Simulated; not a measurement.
**Molecular dynamics, with input and output: Si$_{2}$NH$_{7}$ (part 1 of 5)**

The run: molecular dynamics of Si$_{2}$NH$_{7}$. Method and program: RKS PBE0-D4/6-31G*.

It belongs to a series of runs on one base structure; here: dynamics from the highest image of the converged band.

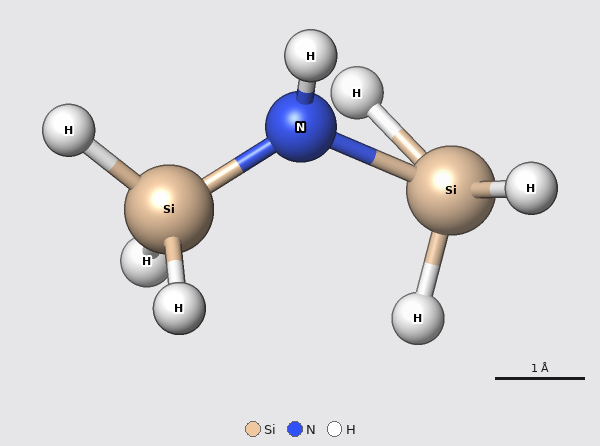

*The starting structure (ball-and-stick view, seen at a tilt).*

**Input**
```yaml
crystal:
  periodic: [false, false, false]
  atoms:
    - { symbol: Si, position_ang: [-1.120946, 0.804203, -1.239545] }
    - { symbol: "N", position_ang: [-0.172299, 0.528658, 0.433325] }
    - { symbol: Si, position_ang: [0.778624, -0.903258, 0.795341] }
    - { symbol: H, position_ang: [-0.659677, -0.398127, -2.007754] }
    - { symbol: H, position_ang: [-0.43113, 1.970452, -1.888022] }
    - { symbol: H, position_ang: [-1.545809, 0.566683, 0.304176] }
    - { symbol: H, position_ang: [0.058033, 1.396112, 0.910307] }
    - { symbol: H, position_ang: [-0.101772, -2.084292, 0.598057] }
    - { symbol: H, position_ang: [1.24269, -0.854508, 2.209963] }
    - { symbol: H, position_ang: [1.952285, -1.025923, -0.115839] }
basis:
  gaussian: { orbitals: "6-31G*" }
hamiltonian:
  xc: pbe0
  dispersion: d4
md:
  timestep: 0.5
  n_steps: 200
  ensemble: nve
  temperature: 300.0
  initial_velocities: maxwell_boltzmann
  seed: 3658
```

Hardware: 1 thread of Intel Xeon @ 2.70GHz, 189 GiB of memory available, shared host.

Run as:
```bash
dft run input.yaml --threads 1 --pin off --max-ram 2048MiB --backend cpu --events-out ev --progress --plain --runs-dir out
```

**The program's output**
```
Engine: dft, x86_64-unknown-linux-gnu
Functional definition: PBE0
  parameter a = 0.25
  parameter kappa = 0.804
  parameter beta = 0.06672455060314922
  exchange = (1 - a)*pbe_x(kappa = kappa, mu = beta*pi^2/3) + a*exact_x
  correlation = pbe_c(beta = beta)
748 factors; integrals over basis functions are off by at most 7.0e-4 eV
mean field evaluation 1: about -17342.6408 eV, gradient 4.8e1 eV
mean field evaluation 2: about -17329.7003 eV, gradient 8.4e1 eV
mean field evaluation 4: about -17347.2507 eV, gradient 3.1e0 eV
mean field evaluation 8: about -17347.3066 eV, gradient 5.1e-2 eV
mean field evaluation 16: about -17347.3067 eV, gradient 3.7e-5 eV
mean field -17347.30665247 eV, -637.5017610516 hartree, gradient 3.7e-5 eV, S^2 0.000000; 0 other end points of the search recorded, 0 dependent functions left out
the calculation of the forces begins
reference -17347.30668139 eV, -637.5017621141 hartree; 21, 21 occupied and 46, 46 virtual orbitals, 748 factors
md step     0: t =     0.00 fs  T =   300.0 K  F+E_penalty+E_count = -17347.47142468 eV  E_kin = 0.310224 eV  conserved = -17347.16120068 eV  (24 SCF iters)
these checks for a lower state are left out or cut short: starts, cluster_reference, orbital_swaps, neighbouring_geometries, increment
748 factors; integrals over basis functions are off by at most 7.0e-4 eV
mean field -17347.29946788 eV, -637.5014970227 hartree, gradient 1.2e-5 eV, S^2 0.000000; 0 other end points of the search recorded, 0 dependent functions left out
the calculation of the forces begins
reference -17347.29949680 eV, -637.5014980853 hartree; 21, 21 occupied and 46, 46 virtual orbitals, 748 factors
md step     1: t =     0.50 fs  T =   293.0 K  F+E_penalty+E_count = -17347.46406648 eV  E_kin = 0.302982 eV  conserved = -17347.16108478 eV  (27 SCF iters)
[... from here on the SCF iterations and repeated set-up lines of each step are left out, up to the last step ...]
md step     2: t =     1.00 fs  T =   274.4 K  F+E_penalty+E_count = -17347.44461968 eV  E_kin = 0.283800 eV  conserved = -17347.16081955 eV  (28 SCF iters)
md step     3: t =     1.50 fs  T =   248.2 K  F+E_penalty+E_count = -17347.41719303 eV  E_kin = 0.256705 eV  conserved = -17347.16048820 eV  (27 SCF iters)
md step     4: t =     2.00 fs  T =   219.3 K  F+E_penalty+E_count = -17347.38697585 eV  E_kin = 0.226803 eV  conserved = -17347.16017302 eV  (24 SCF iters)
md step     5: t =     2.50 fs  T =   192.4 K  F+E_penalty+E_count = -17347.35893175 eV  E_kin = 0.198995 eV  conserved = -17347.15993678 eV  (24 SCF iters)
md step     6: t =     3.00 fs  T =   171.1 K  F+E_penalty+E_count = -17347.33678333 eV  E_kin = 0.176967 eV  conserved = -17347.15981661 eV  (24 SCF iters)
md step     7: t =     3.50 fs  T =   157.2 K  F+E_penalty+E_count = -17347.32242540 eV  E_kin = 0.162608 eV  conserved = -17347.15981788 eV  (24 SCF iters)
md step     8: t =     4.00 fs  T =   150.8 K  F+E_penalty+E_count = -17347.31583921 eV  E_kin = 0.155924 eV  conserved = -17347.15991495 eV  (24 SCF iters)
md step     9: t =     4.50 fs  T =   150.3 K  F+E_penalty+E_count = -17347.31551949 eV  E_kin = 0.155467 eV  conserved = -17347.16005269 eV  (23 SCF iters)
md step    10: t =     5.00 fs  T =   154.0 K  F+E_penalty+E_count = -17347.31936080 eV  E_kin = 0.159201 eV  conserved = -17347.16015940 eV  (24 SCF iters)
md step    11: t =     5.50 fs  T =   160.1 K  F+E_penalty+E_count = -17347.32577854 eV  E_kin = 0.165604 eV  conserved = -17347.16017428 eV  (29 SCF iters)
md step    12: t =     6.00 fs  T =   168.8 K  F+E_penalty+E_count = -17347.33462313 eV  E_kin = 0.174539 eV  conserved = -17347.16008407 eV  (29 SCF iters)
md step    13: t =     6.50 fs  T =   181.2 K  F+E_penalty+E_count = -17347.34734607 eV  E_kin = 0.187403 eV  conserved = -17347.15994276 eV  (29 SCF iters)
md step    14: t =     7.00 fs  T =   199.5 K  F+E_penalty+E_count = -17347.36615967 eV  E_kin = 0.206315 eV  conserved = -17347.15984434 eV  (29 SCF iters)
md step    15: t =     7.50 fs  T =   225.1 K  F+E_penalty+E_count = -17347.39262975 eV  E_kin = 0.232778 eV  conserved = -17347.15985207 eV  (29 SCF iters)
md step    16: t =     8.00 fs  T =   258.0 K  F+E_penalty+E_count = -17347.42675006 eV  E_kin = 0.266810 eV  conserved = -17347.15993980 eV  (29 SCF iters)
md step    17: t =     8.50 fs  T =   297.2 K  F+E_penalty+E_count = -17347.46734892 eV  E_kin = 0.307346 eV  conserved = -17347.16000283 eV  (29 SCF iters)
md step    18: t =     9.00 fs  T =   342.1 K  F+E_penalty+E_count = -17347.51366082 eV  E_kin = 0.353728 eV  conserved = -17347.15993298 eV  (26 SCF iters)
md step    19: t =     9.50 fs  T =   393.9 K  F+E_penalty+E_count = -17347.56697472 eV  E_kin = 0.407284 eV  conserved = -17347.15969085 eV  (29 SCF iters)
md step    20: t =    10.00 fs  T =   456.4 K  F+E_penalty+E_count = -17347.63127993 eV  E_kin = 0.471956 eV  conserved = -17347.15932356 eV  (29 SCF iters, 3 dispersion substeps)
md step    21: t =    10.50 fs  T =   535.4 K  F+E_penalty+E_count = -17347.71258291 eV  E_kin = 0.553643 eV  conserved = -17347.15893994 eV  (29 SCF iters, 3 dispersion substeps)
md step    22: t =    11.00 fs  T =   636.9 K  F+E_penalty+E_count = -17347.81728175 eV  E_kin = 0.658618 eV  conserved = -17347.15866344 eV  (29 SCF iters, 3 dispersion substeps)
md step    23: t =    11.50 fs  T =   765.6 K  F+E_penalty+E_count = -17347.95027337 eV  E_kin = 0.791678 eV  conserved = -17347.15859578 eV  (29 SCF iters, 3 dispersion substeps)
md step    24: t =    12.00 fs  T =   923.1 K  F+E_penalty+E_count = -17348.11337004 eV  E_kin = 0.954574 eV  conserved = -17347.15879611 eV  (29 SCF iters, 3 dispersion substeps)
md step    25: t =    12.50 fs  T =  1107.4 K  F+E_penalty+E_count = -17348.30437025 eV  E_kin = 1.145097 eV  conserved = -17347.15927341 eV  (28 SCF iters, 3 dispersion substeps)
md step    26: t =    13.00 fs  T =  1312.2 K  F+E_penalty+E_count = -17348.51691982 eV  E_kin = 1.356935 eV  conserved = -17347.15998471 eV  (27 SCF iters, 3 dispersion substeps)
md step    27: t =    13.50 fs  T =  1528.3 K  F+E_penalty+E_count = -17348.74117566 eV  E_kin = 1.580333 eV  conserved = -17347.16084240 eV  (28 SCF iters, 3 dispersion substeps)
md step    28: t =    14.00 fs  T =  1744.0 K  F+E_penalty+E_count = -17348.96516891 eV  E_kin = 1.803442 eV  conserved = -17347.16172668 eV  (26 SCF iters, 3 dispersion substeps)
md step    29: t =    14.50 fs  T =  1947.8 K  F+E_penalty+E_count = -17349.17664379 eV  E_kin = 2.014133 eV  conserved = -17347.16251054 eV  (26 SCF iters, 3 dispersion substeps)
md step    30: t =    15.00 fs  T =  2129.3 K  F+E_penalty+E_count = -17349.36498254 eV  E_kin = 2.201888 eV  conserved = -17347.16309426 eV  (26 SCF iters, 3 dispersion substeps)
md step    31: t =    15.50 fs  T =  2281.5 K  F+E_penalty+E_count = -17349.52266586 eV  E_kin = 2.359221 eV  conserved = -17347.16344506 eV  (27 SCF iters, 3 dispersion substeps)
md step    32: t =    16.00 fs  T =  2400.3 K  F+E_penalty+E_count = -17349.64571896 eV  E_kin = 2.482118 eV  conserved = -17347.16360070 eV  (28 SCF iters, 3 dispersion substeps)
md step    33: t =    16.50 fs  T =  2484.7 K  F+E_penalty+E_count = -17349.73305010 eV  E_kin = 2.569408 eV  conserved = -17347.16364193 eV  (27 SCF iters, 3 dispersion substeps)
md step    34: t =    17.00 fs  T =  2535.2 K  F+E_penalty+E_count = -17349.78518741 eV  E_kin = 2.621563 eV  conserved = -17347.16362488 eV  (27 SCF iters, 3 dispersion substeps)
md step    35: t =    17.50 fs  T =  2552.8 K  F+E_penalty+E_count = -17349.80336123 eV  E_kin = 2.639810 eV  conserved = -17347.16355084 eV  (27 SCF iters, 3 dispersion substeps)
md step    36: t =    18.00 fs  T =  2539.5 K  F+E_penalty+E_count = -17349.78945476 eV  E_kin = 2.626076 eV  conserved = -17347.16337922 eV  (27 SCF iters, 3 dispersion substeps)
md step    37: t =    18.50 fs  T =  2498.3 K  F+E_penalty+E_count = -17349.74656774 eV  E_kin = 2.583481 eV  conserved = -17347.16308668 eV  (24 SCF iters, 3 dispersion substeps)
md step    38: t =    19.00 fs  T =  2433.7 K  F+E_penalty+E_count = -17349.67937694 eV  E_kin = 2.516683 eV  conserved = -17347.16269403 eV  (27 SCF iters, 3 dispersion substeps)
md step    39: t =    19.50 fs  T =  2351.4 K  F+E_penalty+E_count = -17349.59376750 eV  E_kin = 2.431508 eV  conserved = -17347.16225920 eV  (27 SCF iters, 3 dispersion substeps)
md step    40: t =    20.00 fs  T =  2257.1 K  F+E_penalty+E_count = -17349.49588628 eV  E_kin = 2.334037 eV  conserved = -17347.16184961 eV  (27 SCF iters, 3 dispersion substeps)
md step    41: t =    20.50 fs  T =  2156.2 K  F+E_penalty+E_count = -17349.39119448 eV  E_kin = 2.229676 eV  conserved = -17347.16151802 eV  (27 SCF iters, 3 dispersion substeps)
md step    42: t =    21.00 fs  T =  2052.6 K  F+E_penalty+E_count = -17349.28388479 eV  E_kin = 2.122593 eV  conserved = -17347.16129139 eV  (27 SCF iters, 3 dispersion substeps)
md step    43: t =    21.50 fs  T =  1949.1 K  F+E_penalty+E_count = -17349.17671976 eV  E_kin = 2.015545 eV  conserved = -17347.16117517 eV  (27 SCF iters, 3 dispersion substeps)
md step    44: t =    22.00 fs  T =  1846.9 K  F+E_penalty+E_count = -17349.07104639 eV  E_kin = 1.909893 eV  conserved = -17347.16115294 eV  (27 SCF iters, 3 dispersion substeps)
md step    45: t =    22.50 fs  T =  1746.2 K  F+E_penalty+E_count = -17348.96693322 eV  E_kin = 1.805753 eV  conserved = -17347.16118060 eV  (27 SCF iters, 3 dispersion substeps)
md step    46: t =    23.00 fs  T =  1646.5 K  F+E_penalty+E_count = -17348.86375791 eV  E_kin = 1.702569 eV  conserved = -17347.16118936 eV  (27 SCF iters, 3 dispersion substeps)
md step    47: t =    23.50 fs  T =  1547.4 K  F+E_penalty+E_count = -17348.76125988 eV  E_kin = 1.600155 eV  conserved = -17347.16110495 eV  (27 SCF iters, 3 dispersion substeps)
md step    48: t =    24.00 fs  T =  1450.4 K  F+E_penalty+E_count = -17348.66070024 eV  E_kin = 1.499825 eV  conserved = -17347.16087548 eV  (27 SCF iters, 3 dispersion substeps)
md step    49: t =    24.50 fs  T =  1358.8 K  F+E_penalty+E_count = -17348.56563404 eV  E_kin = 1.405128 eV  conserved = -17347.16050624 eV  (27 SCF iters, 3 dispersion substeps)
md step    50: t =    25.00 fs  T =  1278.1 K  F+E_penalty+E_count = -17348.48175656 eV  E_kin = 1.321672 eV  conserved = -17347.16008410 eV  (27 SCF iters, 3 dispersion substeps)
md step    51: t =    25.50 fs  T =  1214.4 K  F+E_penalty+E_count = -17348.41551697 eV  E_kin = 1.255763 eV  conserved = -17347.15975428 eV  (27 SCF iters, 3 dispersion substeps)
md step    52: t =    26.00 fs  T =  1172.3 K  F+E_penalty+E_count = -17348.37187439 eV  E_kin = 1.212224 eV  conserved = -17347.15965025 eV  (27 SCF iters, 3 dispersion substeps)
md step    53: t =    26.50 fs  T =  1153.2 K  F+E_penalty+E_count = -17348.35228763 eV  E_kin = 1.192478 eV  conserved = -17347.15980974 eV  (27 SCF iters, 3 dispersion substeps)
md step    54: t =    27.00 fs  T =  1154.6 K  F+E_penalty+E_count = -17348.35412064 eV  E_kin = 1.193966 eV  conserved = -17347.16015479 eV  (27 SCF iters, 3 dispersion substeps)
md step    55: t =    27.50 fs  T =  1171.3 K  F+E_penalty+E_count = -17348.37178141 eV  E_kin = 1.211233 eV  conserved = -17347.16054795 eV  (26 SCF iters, 3 dispersion substeps)
md step    56: t =    28.00 fs  T =  1197.2 K  F+E_penalty+E_count = -17348.39891313 eV  E_kin = 1.238049 eV  conserved = -17347.16086446 eV  (27 SCF iters, 3 dispersion substeps)
md step    57: t =    28.50 fs  T =  1227.8 K  F+E_penalty+E_count = -17348.43065602 eV  E_kin = 1.269606 eV  conserved = -17347.16104988 eV  (27 SCF iters, 3 dispersion substeps)
md step    58: t =    29.00 fs  T =  1260.7 K  F+E_penalty+E_count = -17348.46478424 eV  E_kin = 1.303640 eV  conserved = -17347.16114402 eV  (27 SCF iters, 3 dispersion substeps)
md step    59: t =    29.50 fs  T =  1295.3 K  F+E_penalty+E_count = -17348.50072197 eV  E_kin = 1.339488 eV  conserved = -17347.16123415 eV  (27 SCF iters, 3 dispersion substeps)
md step    60: t =    30.00 fs  T =  1330.8 K  F+E_penalty+E_count = -17348.53758902 eV  E_kin = 1.376184 eV  conserved = -17347.16140517 eV  (28 SCF iters, 3 dispersion substeps)
md step    61: t =    30.50 fs  T =  1364.8 K  F+E_penalty+E_count = -17348.57302150 eV  E_kin = 1.411299 eV  conserved = -17347.16172245 eV  (28 SCF iters, 3 dispersion substeps)
md step    62: t =    31.00 fs  T =  1393.0 K  F+E_penalty+E_count = -17348.60267495 eV  E_kin = 1.440456 eV  conserved = -17347.16221929 eV  (27 SCF iters, 3 dispersion substeps)
md step    63: t =    31.50 fs  T =  1409.1 K  F+E_penalty+E_count = -17348.62001353 eV  E_kin = 1.457145 eV  conserved = -17347.16286838 eV  (27 SCF iters, 3 dispersion substeps)
md step    64: t =    32.00 fs  T =  1405.4 K  F+E_penalty+E_count = -17348.61687191 eV  E_kin = 1.453336 eV  conserved = -17347.16353614 eV  (28 SCF iters, 3 dispersion substeps)
md step    65: t =    32.50 fs  T =  1374.7 K  F+E_penalty+E_count = -17348.58555591 eV  E_kin = 1.421596 eV  conserved = -17347.16395972 eV  (26 SCF iters, 3 dispersion substeps)
md step    66: t =    33.00 fs  T =  1314.2 K  F+E_penalty+E_count = -17348.52279830 eV  E_kin = 1.359015 eV  conserved = -17347.16378369 eV  (27 SCF iters, 3 dispersion substeps)
md step    67: t =    33.50 fs  T =  1230.2 K  F+E_penalty+E_count = -17348.43480967 eV  E_kin = 1.272083 eV  conserved = -17347.16272694 eV  (27 SCF iters, 3 dispersion substeps)
md step    68: t =    34.00 fs  T =  1141.0 K  F+E_penalty+E_count = -17348.34077432 eV  E_kin = 1.179881 eV  conserved = -17347.16089376 eV  (28 SCF iters, 3 dispersion substeps)
md step    69: t =    34.50 fs  T =  1074.8 K  F+E_penalty+E_count = -17348.27044340 eV  E_kin = 1.111453 eV  conserved = -17347.15899012 eV  (27 SCF iters, 3 dispersion substeps)
md step    70: t =    35.00 fs  T =  1059.0 K  F+E_penalty+E_count = -17348.25318611 eV  E_kin = 1.095103 eV  conserved = -17347.15808331 eV  (27 SCF iters, 3 dispersion substeps)
md step    71: t =    35.50 fs  T =  1106.0 K  F+E_penalty+E_count = -17348.30250044 eV  E_kin = 1.143653 eV  conserved = -17347.15884759 eV  (27 SCF iters, 3 dispersion substeps)
md step    72: t =    36.00 fs  T =  1204.6 K  F+E_penalty+E_count = -17348.40661310 eV  E_kin = 1.245645 eV  conserved = -17347.16096777 eV  (27 SCF iters, 3 dispersion substeps)
md step    73: t =    36.50 fs  T =  1324.7 K  F+E_penalty+E_count = -17348.53323055 eV  E_kin = 1.369858 eV  conserved = -17347.16337300 eV  (27 SCF iters, 3 dispersion substeps)
md step    74: t =    37.00 fs  T =  1431.3 K  F+E_penalty+E_count = -17348.64508647 eV  E_kin = 1.480044 eV  conserved = -17347.16504270 eV  (27 SCF iters, 3 dispersion substeps)
md step    75: t =    37.50 fs  T =  1498.5 K  F+E_penalty+E_count = -17348.71510366 eV  E_kin = 1.549542 eV  conserved = -17347.16556116 eV  (25 SCF iters, 3 dispersion substeps)
md step    76: t =    38.00 fs  T =  1516.4 K  F+E_penalty+E_count = -17348.73312586 eV  E_kin = 1.568040 eV  conserved = -17347.16508567 eV  (27 SCF iters, 3 dispersion substeps)
md step    77: t =    38.50 fs  T =  1489.4 K  F+E_penalty+E_count = -17348.70419457 eV  E_kin = 1.540165 eV  conserved = -17347.16402997 eV  (27 SCF iters, 3 dispersion substeps)
md step    78: t =    39.00 fs  T =  1431.1 K  F+E_penalty+E_count = -17348.64271153 eV  E_kin = 1.479909 eV  conserved = -17347.16280298 eV  (27 SCF iters, 3 dispersion substeps)
md step    79: t =    39.50 fs  T =  1358.3 K  F+E_penalty+E_count = -17348.56633624 eV  E_kin = 1.404636 eV  conserved = -17347.16169982 eV  (28 SCF iters, 3 dispersion substeps)
md step    80: t =    40.00 fs  T =  1286.7 K  F+E_penalty+E_count = -17348.49139898 eV  E_kin = 1.330509 eV  conserved = -17347.16088980 eV  (28 SCF iters, 3 dispersion substeps)
md step    81: t =    40.50 fs  T =  1227.7 K  F+E_penalty+E_count = -17348.43001381 eV  E_kin = 1.269576 eV  conserved = -17347.16043804 eV  (27 SCF iters, 3 dispersion substeps)
md step    82: t =    41.00 fs  T =  1187.9 K  F+E_penalty+E_count = -17348.38868070 eV  E_kin = 1.228351 eV  conserved = -17347.16032937 eV  (27 SCF iters, 3 dispersion substeps)
md step    83: t =    41.50 fs  T =  1168.0 K  F+E_penalty+E_count = -17348.36830795 eV  E_kin = 1.207834 eV  conserved = -17347.16047405 eV  (27 SCF iters, 3 dispersion substeps)
md step    84: t =    42.00 fs  T =  1165.5 K  F+E_penalty+E_count = -17348.36592390 eV  E_kin = 1.205199 eV  conserved = -17347.16072480 eV  (27 SCF iters, 3 dispersion substeps)
md step    85: t =    42.50 fs  T =  1176.6 K  F+E_penalty+E_count = -17348.37759741 eV  E_kin = 1.216664 eV  conserved = -17347.16093367 eV  (27 SCF iters, 3 dispersion substeps)
md step    86: t =    43.00 fs  T =  1198.7 K  F+E_penalty+E_count = -17348.40056603 eV  E_kin = 1.239594 eV  conserved = -17347.16097191 eV  (27 SCF iters, 3 dispersion substeps)
md step    87: t =    43.50 fs  T =  1231.9 K  F+E_penalty+E_count = -17348.43467288 eV  E_kin = 1.273890 eV  conserved = -17347.16078319 eV  (27 SCF iters, 3 dispersion substeps)
md step    88: t =    44.00 fs  T =  1279.0 K  F+E_penalty+E_count = -17348.48301298 eV  E_kin = 1.322582 eV  conserved = -17347.16043145 eV  (27 SCF iters, 3 dispersion substeps)
md step    89: t =    44.50 fs  T =  1345.0 K  F+E_penalty+E_count = -17348.55093607 eV  E_kin = 1.390854 eV  conserved = -17347.16008203 eV  (28 SCF iters, 3 dispersion substeps)
md step    90: t =    45.00 fs  T =  1434.7 K  F+E_penalty+E_count = -17348.64356514 eV  E_kin = 1.483645 eV  conserved = -17347.15992008 eV  (27 SCF iters, 3 dispersion substeps)
md step    91: t =    45.50 fs  T =  1550.2 K  F+E_penalty+E_count = -17348.76304303 eV  E_kin = 1.602988 eV  conserved = -17347.16005536 eV  (27 SCF iters, 3 dispersion substeps)
md step    92: t =    46.00 fs  T =  1688.9 K  F+E_penalty+E_count = -17348.90688736 eV  E_kin = 1.746406 eV  conserved = -17347.16048116 eV  (27 SCF iters, 3 dispersion substeps)
md step    93: t =    46.50 fs  T =  1844.1 K  F+E_penalty+E_count = -17349.06809777 eV  E_kin = 1.906998 eV  conserved = -17347.16109958 eV  (27 SCF iters, 3 dispersion substeps)
md step    94: t =    47.00 fs  T =  2006.8 K  F+E_penalty+E_count = -17349.23691125 eV  E_kin = 2.075140 eV  conserved = -17347.16177107 eV  (23 SCF iters, 3 dispersion substeps)
md step    95: t =    47.50 fs  T =  2167.4 K  F+E_penalty+E_count = -17349.40367612 eV  E_kin = 2.241282 eV  conserved = -17347.16239394 eV  (27 SCF iters, 3 dispersion substeps)
md step    96: t =    48.00 fs  T =  2318.4 K  F+E_penalty+E_count = -17349.56036726 eV  E_kin = 2.397386 eV  conserved = -17347.16298173 eV  (27 SCF iters, 3 dispersion substeps)
md step    97: t =    48.50 fs  T =  2451.8 K  F+E_penalty+E_count = -17349.69896666 eV  E_kin = 2.535364 eV  conserved = -17347.16360277 eV  (27 SCF iters, 3 dispersion substeps)
md step    98: t =    49.00 fs  T =  2558.7 K  F+E_penalty+E_count = -17349.81019944 eV  E_kin = 2.645879 eV  conserved = -17347.16432012 eV  (27 SCF iters, 3 dispersion substeps)
md step    99: t =    49.50 fs  T =  2628.7 K  F+E_penalty+E_count = -17349.88347675 eV  E_kin = 2.718319 eV  conserved = -17347.16515729 eV  (27 SCF iters, 3 dispersion substeps)
md step   100: t =    50.00 fs  T =  2650.7 K  F+E_penalty+E_count = -17349.90702151 eV  E_kin = 2.740985 eV  conserved = -17347.16603606 eV  (27 SCF iters, 3 dispersion substeps)
md step   101: t =    50.50 fs  T =  2613.4 K  F+E_penalty+E_count = -17349.86920214 eV  E_kin = 2.702513 eV  conserved = -17347.16668932 eV  (27 SCF iters, 3 dispersion substeps)
md step   102: t =    51.00 fs  T =  2510.3 K  F+E_penalty+E_count = -17349.76248657 eV  E_kin = 2.595814 eV  conserved = -17347.16667215 eV  (27 SCF iters, 3 dispersion substeps)
md step   103: t =    51.50 fs  T =  2344.5 K  F+E_penalty+E_count = -17349.58990920 eV  E_kin = 2.424392 eV  conserved = -17347.16551749 eV  (27 SCF iters, 3 dispersion substeps)
md step   104: t =    52.00 fs  T =  2135.5 K  F+E_penalty+E_count = -17349.37144781 eV  E_kin = 2.208324 eV  conserved = -17347.16312348 eV  (27 SCF iters, 3 dispersion substeps)
```

Cost: the PBE0-D4/6-31G* dynamics run behind this (10 atoms in its input) took 9.3 min of wall time on one thread of Intel Xeon at 2.7 GHz. The machine was shared, so the time is rough. The program was a development build.
